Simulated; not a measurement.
**BH2SF4−: geometry optimisation**

Aim: relax BH2SF4− at this level.

The runs use an electronic-structure code; RHF/def2-SVPD.

### 1 The system as given

8 atoms, charge -1, spin multiplicity 1.

Atoms are counted from 1 here; the program's logs count them from 0.

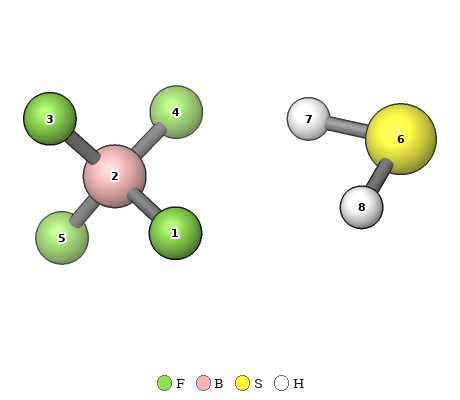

Start geometry, drawn with fluorine green, boron pink, sulfur yellow, hydrogen white; atoms are numbered from 1 in the order of the file.

Geometry (Å):

| atom | x (Å) | y (Å) | z (Å) |
| --- | --- | --- | --- |
| F1 | -0.9645 | 0.6825 | -0.4119 |
| B2 | -0.0330 | 0.0185 | -1.2588 |
| F3 | 0.6892 | 0.9641 | -2.0216 |
| F4 | 0.8956 | -0.7191 | -0.4288 |
| F5 | -0.7081 | -0.8908 | -2.1046 |
| S6 | 0.2391 | -0.1604 | 2.6770 |
| H7 | 0.6483 | -0.4872 | 1.3985 |
| H8 | -0.7666 | 0.5925 | 2.1503 |

### 2 Relaxation

Input file input.yaml:

```yaml
crystal:
  periodic: [false, false, false]
  atoms:
    - { symbol: F, position_ang: [-0.96449, 0.682453, -0.411862] }
    - { symbol: B, position_ang: [-0.033031, 0.018498, -1.258837] }
    - { symbol: F, position_ang: [0.689165, 0.964129, -2.021622] }
    - { symbol: F, position_ang: [0.895576, -0.719126, -0.428764] }
    - { symbol: F, position_ang: [-0.708065, -0.890807, -2.104593] }
    - { symbol: S, position_ang: [0.239081, -0.160404, 2.677029] }
    - { symbol: H, position_ang: [0.648327, -0.487202, 1.398535] }
    - { symbol: H, position_ang: [-0.766563, 0.592459, 2.150314] }
total_charge: -1
basis:
  gaussian: { orbitals: def2-SVPD }
hamiltonian:
  xc: hf
output:
  forces: true
relax:
  f_tol: 0.003
  max_steps: 120
```

The run is started by

```console
$ dft run input.yaml --threads 1 --pin off --max-ram 2560MiB --backend cpu --events-out ev --progress --plain --runs-dir out
```

What it wrote:

```text
Warning: RAYON_NUM_THREADS=1 ignored (pool sized by the plan → 1); use --threads N
The last accepted step is kept in <dir> (removed where the run ends without a failure and the disk answers)
Engine: dft, aarch64-unknown-linux-gnu
Functional definition: HF
  exchange = exact_x
  correlation = 0
1559 factors; integrals over basis functions are off by at most 3.0e-4 eV
mean field evaluation 1: about -22338.1628 eV, gradient 3.2e1 eV
mean field evaluation 2: about -22338.2818 eV, gradient 3.3e1 eV
mean field evaluation 4: about -22340.6469 eV, gradient 3.1e0 eV
mean field evaluation 8: about -22340.6832 eV, gradient 2.9e-4 eV
mean field -22340.68317116 eV, -821.0049634811 hartree, gradient 1.3e-5 eV, S^2 0.000000; 0 other end points of the search recorded, 0 dependent functions left out
the calculation of the forces begins
reference -22340.68317116 eV, -821.0049634811 hartree; 30, 30 occupied and 125, 125 virtual orbitals, 1559 factors
relax step   1: F+E_penalty+E_count = -22340.68317116 eV  Δ(F+E_penalty+E_count) = +0.000e0 eV  max|allowed force component| = 1.302e0 eV/Å  Δτ_max = 0.0000 Å  (34 SCF iters, accepted)
these checks for a lower state are left out or cut short: starts, cluster_reference, orbital_swaps, neighbouring_geometries, increment
1559 factors; integrals over basis functions are off by at most 3.0e-4 eV
mean field evaluation 16: about -22340.8092 eV, gradient 1.0e-2 eV
mean field -22340.80915781 eV, -821.0095934051 hartree, gradient 2.6e-5 eV, S^2 0.000000; 0 other end points of the search recorded, 0 dependent functions left out
the calculation of the forces begins
reference -22340.80915781 eV, -821.0095934051 hartree; 30, 30 occupied and 125, 125 virtual orbitals, 1559 factors
relax step   2: F+E_penalty+E_count = -22340.80915781 eV  Δ(F+E_penalty+E_count) = -1.260e-1 eV  max|allowed force component| = 4.890e-1 eV/Å  Δτ_max = 0.1700 Å  (34 SCF iters, accepted)
these checks for a lower state are left out or cut short: starts, cluster_reference, orbital_swaps, neighbouring_geometries, increment
1559 factors; integrals over basis functions are off by at most 3.0e-4 eV
mean field -22340.83383491 eV, -821.0105002718 hartree, gradient 2.5e-5 eV, S^2 0.000000; 0 other end points of the search recorded, 0 dependent functions left out
the calculation of the forces begins
reference -22340.83383491 eV, -821.0105002718 hartree; 30, 30 occupied and 125, 125 virtual orbitals, 1559 factors
relax step   3: F+E_penalty+E_count = -22340.83383491 eV  Δ(F+E_penalty+E_count) = -2.468e-2 eV  max|allowed force component| = 1.301e-1 eV/Å  Δτ_max = 0.0706 Å  (33 SCF iters, accepted)
these checks for a lower state are left out or cut short: starts, cluster_reference, orbital_swaps, neighbouring_geometries, increment
1559 factors; integrals over basis functions are off by at most 3.0e-4 eV
mean field evaluation 32: about -22340.8331 eV, gradient 1.2e0 eV
mean field -22340.83519813 eV, -821.0105503694 hartree, gradient 2.6e-5 eV, S^2 0.000000; 0 other end points of the search recorded, 0 dependent functions left out
the calculation of the forces begins
reference -22340.83519813 eV, -821.0105503694 hartree; 30, 30 occupied and 125, 125 virtual orbitals, 1559 factors
relax step   4: F+E_penalty+E_count = -22340.83519813 eV  Δ(F+E_penalty+E_count) = -1.363e-3 eV  max|allowed force component| = 6.716e-2 eV/Å  Δτ_max = 0.0191 Å  (34 SCF iters, accepted)
these checks for a lower state are left out or cut short: starts, cluster_reference, orbital_swaps, neighbouring_geometries, increment
1559 factors; integrals over basis functions are off by at most 3.0e-4 eV
mean field -22340.83585227 eV, -821.0105744085 hartree, gradient 2.6e-5 eV, S^2 0.000000; 0 other end points of the search recorded, 0 dependent functions left out
the calculation of the forces begins
reference -22340.83585227 eV, -821.0105744085 hartree; 30, 30 occupied and 125, 125 virtual orbitals, 1559 factors
relax step   5: F+E_penalty+E_count = -22340.83585227 eV  Δ(F+E_penalty+E_count) = -6.541e-4 eV  max|allowed force component| = 4.782e-2 eV/Å  Δτ_max = 0.0237 Å  (34 SCF iters, accepted)
these checks for a lower state are left out or cut short: starts, cluster_reference, orbital_swaps, neighbouring_geometries, increment
1559 factors; integrals over basis functions are off by at most 3.0e-4 eV
mean field -22340.83594849 eV, -821.0105779445 hartree, gradient 2.3e-5 eV, S^2 0.000000; 0 other end points of the search recorded, 0 dependent functions left out
the calculation of the forces begins
reference -22340.83594849 eV, -821.0105779445 hartree; 30, 30 occupied and 125, 125 virtual orbitals, 1559 factors
relax step   6: F+E_penalty+E_count = -22340.83594849 eV  Δ(F+E_penalty+E_count) = -9.622e-5 eV  max|allowed force component| = 1.227e-1 eV/Å  Δτ_max = 0.0792 Å  (33 SCF iters, accepted)
these checks for a lower state are left out or cut short: starts, cluster_reference, orbital_swaps, neighbouring_geometries, increment
1559 factors; integrals over basis functions are off by at most 3.0e-4 eV
mean field evaluation 64: about -22340.8372 eV, gradient 2.3e-5 eV
mean field -22340.83717252 eV, -821.0106229266 hartree, gradient 2.3e-5 eV, S^2 0.000000; 0 other end points of the search recorded, 0 dependent functions left out
the calculation of the forces begins
reference -22340.83717252 eV, -821.0106229266 hartree; 30, 30 occupied and 125, 125 virtual orbitals, 1559 factors
relax step   7: F+E_penalty+E_count = -22340.83717252 eV  Δ(F+E_penalty+E_count) = -1.224e-3 eV  max|allowed force component| = 3.085e-2 eV/Å  Δτ_max = 0.0654 Å  (35 SCF iters, accepted)
these checks for a lower state are left out or cut short: starts, cluster_reference, orbital_swaps, neighbouring_geometries, increment
1559 factors; integrals over basis functions are off by at most 3.0e-4 eV
mean field -22340.83725683 eV, -821.0106260251 hartree, gradient 2.6e-5 eV, S^2 0.000000; 0 other end points of the search recorded, 0 dependent functions left out
the calculation of the forces begins
reference -22340.83725683 eV, -821.0106260251 hartree; 30, 30 occupied and 125, 125 virtual orbitals, 1559 factors
relax step   8: F+E_penalty+E_count = -22340.83725683 eV  Δ(F+E_penalty+E_count) = -8.431e-5 eV  max|allowed force component| = 3.883e-3 eV/Å  Δτ_max = 0.0143 Å  (35 SCF iters, accepted)
these checks for a lower state are left out or cut short: starts, cluster_reference, orbital_swaps, neighbouring_geometries, increment
1559 factors; integrals over basis functions are off by at most 3.0e-4 eV
mean field -22340.83728744 eV, -821.0106271501 hartree, gradient 2.6e-5 eV, S^2 0.000000; 0 other end points of the search recorded, 0 dependent functions left out
the calculation of the forces begins
reference -22340.83728744 eV, -821.0106271501 hartree; 30, 30 occupied and 125, 125 virtual orbitals, 1559 factors
relax step   9: F+E_penalty+E_count = -22340.83728744 eV  Δ(F+E_penalty+E_count) = -3.061e-5 eV  max|allowed force component| = 2.283e-2 eV/Å  Δτ_max = 0.0419 Å  (35 SCF iters, accepted)
these checks for a lower state are left out or cut short: starts, cluster_reference, orbital_swaps, neighbouring_geometries, increment
1559 factors; integrals over basis functions are off by at most 3.0e-4 eV
mean field -22340.83731173 eV, -821.0106280427 hartree, gradient 2.5e-5 eV, S^2 0.000000; 0 other end points of the search recorded, 0 dependent functions left out
the calculation of the forces begins
reference -22340.83731173 eV, -821.0106280427 hartree; 30, 30 occupied and 125, 125 virtual orbitals, 1559 factors
relax step  10: F+E_penalty+E_count = -22340.83731173 eV  Δ(F+E_penalty+E_count) = -2.429e-5 eV  max|allowed force component| = 1.547e-2 eV/Å  Δτ_max = 0.0034 Å  (35 SCF iters, accepted)
these checks for a lower state are left out or cut short: starts, cluster_reference, orbital_swaps, neighbouring_geometries, increment
1559 factors; integrals over basis functions are off by at most 3.0e-4 eV
mean field evaluation 96: about -22340.8373 eV, gradient 1.1e-3 eV
mean field -22340.83732752 eV, -821.0106286230 hartree, gradient 2.5e-5 eV, S^2 0.000000; 0 other end points of the search recorded, 0 dependent functions left out
the calculation of the forces begins
reference -22340.83732752 eV, -821.0106286230 hartree; 30, 30 occupied and 125, 125 virtual orbitals, 1559 factors
relax step  11: F+E_penalty+E_count = -22340.83732752 eV  Δ(F+E_penalty+E_count) = -1.579e-5 eV  max|allowed force component| = 6.957e-4 eV/Å  Δτ_max = 0.0046 Å  (35 SCF iters, accepted)
these checks for a lower state are left out or cut short: starts, cluster_reference, orbital_swaps, neighbouring_geometries, increment
1559 factors; integrals over basis functions are off by at most 3.0e-4 eV
mean field -22340.83733927 eV, -821.0106290548 hartree, gradient 2.5e-5 eV, S^2 0.000000; 0 other end points of the search recorded, 0 dependent functions left out
the calculation of the forces begins
reference -22340.83733927 eV, -821.0106290548 hartree; 30, 30 occupied and 125, 125 virtual orbitals, 1559 factors
relax step  12: F+E_penalty+E_count = -22340.83733927 eV  Δ(F+E_penalty+E_count) = -1.175e-5 eV  max|allowed force component| = 2.523e-3 eV/Å  Δτ_max = 0.0188 Å  (35 SCF iters, accepted)
these checks for a lower state are left out or cut short: starts, cluster_reference, orbital_swaps, neighbouring_geometries, increment
1559 factors; integrals over basis functions are off by at most 3.0e-4 eV
mean field -22340.83732676 eV, -821.0106285951 hartree, gradient 2.5e-5 eV, S^2 0.000000; 0 other end points of the search recorded, 0 dependent functions left out
the calculation of the forces begins
reference -22340.83732676 eV, -821.0106285951 hartree; 30, 30 occupied and 125, 125 virtual orbitals, 1559 factors
relax step  13: F+E_penalty+E_count = -22340.83732676 eV  Δ(F+E_penalty+E_count) = +1.251e-5 eV  max|allowed force component| = 2.365e-2 eV/Å  Δτ_max = 0.0319 Å  (35 SCF iters, rejected (line search))
these checks for a lower state are left out or cut short: starts, cluster_reference, orbital_swaps, neighbouring_geometries, increment
1559 factors; integrals over basis functions are off by at most 3.0e-4 eV
mean field evaluation 128: about -22340.8373 eV, gradient 2.5e-5 eV
mean field -22340.83734517 eV, -821.0106292716 hartree, gradient 2.5e-5 eV, S^2 0.000000; 0 other end points of the search recorded, 0 dependent functions left out
the calculation of the forces begins
reference -22340.83734517 eV, -821.0106292716 hartree; 30, 30 occupied and 125, 125 virtual orbitals, 1559 factors
relax step  14: F+E_penalty+E_count = -22340.83734517 eV  Δ(F+E_penalty+E_count) = -5.899e-6 eV  max|allowed force component| = 7.035e-3 eV/Å  Δτ_max = 0.0154 Å  (35 SCF iters, accepted)
these checks for a lower state are left out or cut short: starts, cluster_reference, orbital_swaps, neighbouring_geometries, increment
1559 factors; integrals over basis functions are off by at most 3.0e-4 eV
mean field -22340.83734605 eV, -821.0106293039 hartree, gradient 2.5e-5 eV, S^2 0.000000; 0 other end points of the search recorded, 0 dependent functions left out
the calculation of the forces begins
reference -22340.83734605 eV, -821.0106293039 hartree; 30, 30 occupied and 125, 125 virtual orbitals, 1559 factors
relax step  15: F+E_penalty+E_count = -22340.83734605 eV  Δ(F+E_penalty+E_count) = -8.791e-7 eV  max|allowed force component| = 3.818e-3 eV/Å  Δτ_max = 0.0010 Å  (34 SCF iters, accepted)
these checks for a lower state are left out or cut short: starts, cluster_reference, orbital_swaps, neighbouring_geometries, increment
1559 factors; integrals over basis functions are off by at most 3.0e-4 eV
mean field -22340.83734681 eV, -821.0106293317 hartree, gradient 2.5e-5 eV, S^2 0.000000; 0 other end points of the search recorded, 0 dependent functions left out
the calculation of the forces begins
reference -22340.83734681 eV, -821.0106293317 hartree; 30, 30 occupied and 125, 125 virtual orbitals, 1559 factors
relax step  16: F+E_penalty+E_count = -22340.83734681 eV  Δ(F+E_penalty+E_count) = -7.586e-7 eV  max|allowed force component| = 8.441e-4 eV/Å  Δτ_max = 0.0031 Å  (35 SCF iters, accepted)
1559 factors; integrals over basis functions are off by at most 3.0e-4 eV
mean field evaluation 160: about -22340.8288 eV, gradient 7.5e-1 eV
mean field -22340.83734681 eV, -821.0106293317 hartree, gradient 2.5e-5 eV, S^2 0.000000; 1 other end points of the search recorded, 0 dependent functions left out
the calculation of the forces begins
reference -22340.83734681 eV, -821.0106293317 hartree; 30, 30 occupied and 125, 125 virtual orbitals, 1559 factors
Total energy: -22340.83734681 eV, -821.0106293317 hartree
Atom 0 at    -0.900429     0.681113    -0.446336 Å, force     0.000454    -0.000188    -0.000520 eV/Å
Atom 1 at    -0.029302     0.026065    -1.323131 Å, force     0.000408    -0.000335    -0.000182 eV/Å
Atom 2 at     0.626900     0.960865    -2.113131 Å, force    -0.000457    -0.000480     0.000671 eV/Å
Atom 3 at     0.912684    -0.689869    -0.569061 Å, force    -0.000844     0.000600    -0.000675 eV/Å
Atom 4 at    -0.746891    -0.855185    -2.121259 Å, force     0.000467     0.000468     0.000724 eV/Å
Atom 5 at     0.156897    -0.126795     2.789792 Å, force     0.000240    -0.000072    -0.000418 eV/Å
Atom 6 at     0.740950    -0.565490     1.668658 Å, force    -0.000173     0.000012     0.000349 eV/Å
Atom 7 at    -0.760808     0.569296     2.114669 Å, force    -0.000096    -0.000004     0.000051 eV/Å
Dipole moment:    -0.001297    -0.001104     0.692558 e Å
```

Run time: 92 s. Hardware: 1 thread of Arm Neoverse V2, shared host; peak memory 0.39 GiB.

Relaxation path:

| step | energy from step 1 (eV) | largest force component (eV/Å) |
| --- | --- | --- |
| 1 | 0.0000 | 1.3020 |
| 2 | -0.1260 | 0.4890 |
| 3 | -0.1507 | 0.1301 |
| 4 | -0.1520 | 0.0672 |
| 5 | -0.1527 | 0.0478 |
| 6 | -0.1528 | 0.1227 |
| 7 | -0.1540 | 0.0309 |
| 8 | -0.1541 | 0.0039 |
| 9 | -0.1541 | 0.0228 |
| 10 | -0.1541 | 0.0155 |
| 11 | -0.1542 | 0.0007 |
| 12 | -0.1542 | 0.0025 |
| 13 | -0.1542 | 0.0237 |
| 14 | -0.1542 | 0.0070 |
| 15 | -0.1542 | 0.0038 |
| 16 | -0.1542 | 0.0008 |

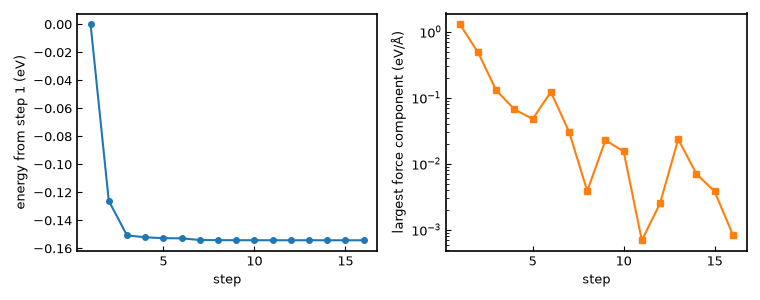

Energy and force, step by step.

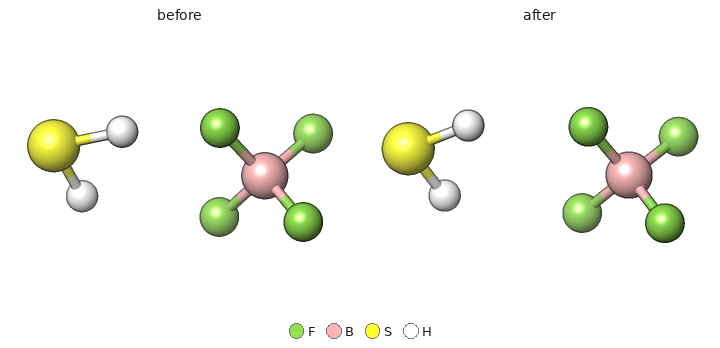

The geometry before (left) and after (right).

Bond lengths before and after, largest changes first:

| bond | before (Å) | after (Å) | change (Å) |
| --- | --- | --- | --- |
| B2–F4 | 1.448 | 1.403 | -0.045 |
| S6–H7 | 1.382 | 1.338 | -0.044 |
| S6–H8 | 1.362 | 1.335 | -0.027 |
| B2–F5 | 1.413 | 1.389 | -0.025 |
| B2–F3 | 1.413 | 1.389 | -0.025 |
| F1–B2 | 1.423 | 1.399 | -0.024 |

### 3 What came out

| quantity | value |
| --- | --- |
| energy gained | 0.1542 eV |
| root mean square move | 0.140 Å |

In words: Bond lengths: F1–B2 1.399 Å, B2–F3 1.389 Å, B2–F4 1.403 Å, B2–F5 1.389 Å, S6–H7 1.338 Å, S6–H8 1.335 Å. Angles: F1–B2–F3 109.6°, F1–B2–F4 108.7°, F1–B2–F5 109.6°, F3–B2–F4 109.4°, F3–B2–F5 110.1°, F4–B2–F5 109.4°, H7–S6–H8 92.7°. No frequencies were computed here.
